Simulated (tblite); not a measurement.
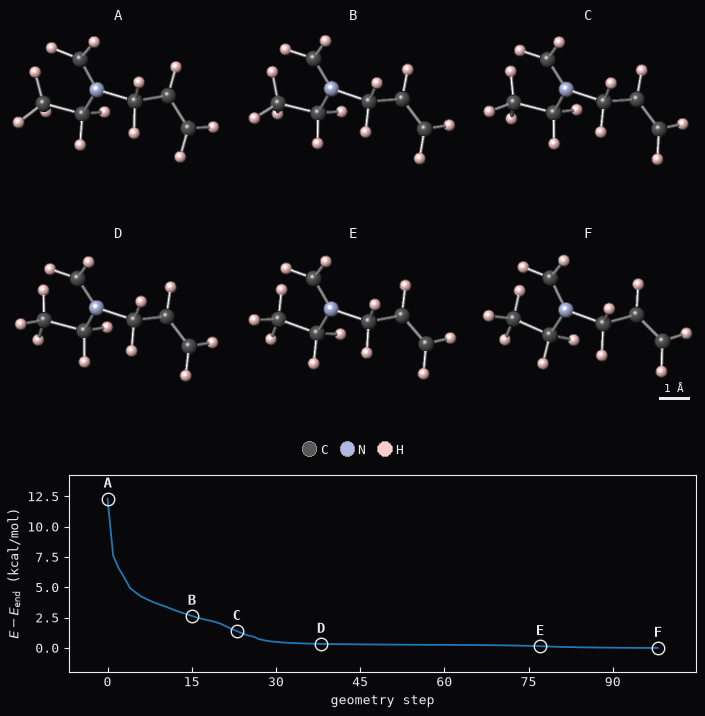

Frames of a relaxation of C₆H₁₂N (charge +1), marked on the history of the run. Style: ball-and-stick. Shown from a free direction.

Method: GFN2-xTB geometry optimisation, gas phase (tblite 0.8.0). 

> Describe the path.

The energy falls by 12.3 kcal/mol in 98 geometry steps. The atom that moves furthest after the best rigid fit is an H atom (0.86 Å). Largest moves by element: H 0.86 Å, C 0.23 Å, N 0.10 Å. Some distances before and after: C–H 1.141 → 1.087 Å, C–C 1.477 → 1.512 Å, C–N 1.416 → 1.450 Å, C–H 1.111 → 1.081 Å. Bond angles that change, for instance: C–C–H 123.9° → 115.0°, C–C–C 116.3° → 123.5°, C–C–H 116.6° → 111.7°. Groups turn about C–C by about 30°. Cost: 0.77 s on 1 thread of Intel(R) Xeon(R) Platinum 8488C (shared host). From step 0 to 15: an H atom moves most (0.21 Å), energy −9.67 kcal/mol. From step 15 to 23: an H atom moves most (0.26 Å), energy −1.26 kcal/mol. From step 23 to 38: an H atom moves most (0.20 Å), energy −1.06 kcal/mol. From step 38 to 77: an H atom moves most (0.25 Å), energy −0.19 kcal/mol. From step 77 to 98: an H atom moves most (0.24 Å), energy −0.14 kcal/mol.
